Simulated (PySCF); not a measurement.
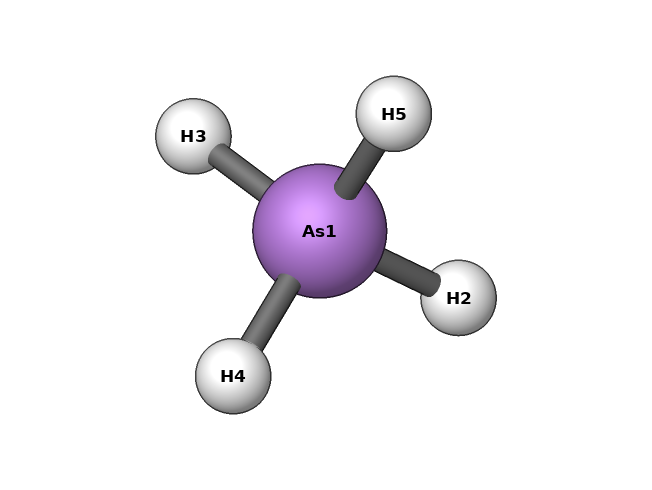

The questions are on atomic polar tensor charges. State: charge +1, singlet. The computed structure is the end point of a PBE0/def2-TZVP optimisation. Properties computed with RKS-based PBE0, As def2-TZVP, H def2-TZVP; non-relativistic; density fitting (PySCF 2.14.0).

List the atomic polar tensor charges.

```
atom  value (e)
 As1       0.89
  H2       0.03
  H3       0.03
  H4       0.03
  H5       0.03
```

The PySCF run behind this (5 atoms in its input) needed 4.2 s (wall time) on 4 threads (processor not recorded).
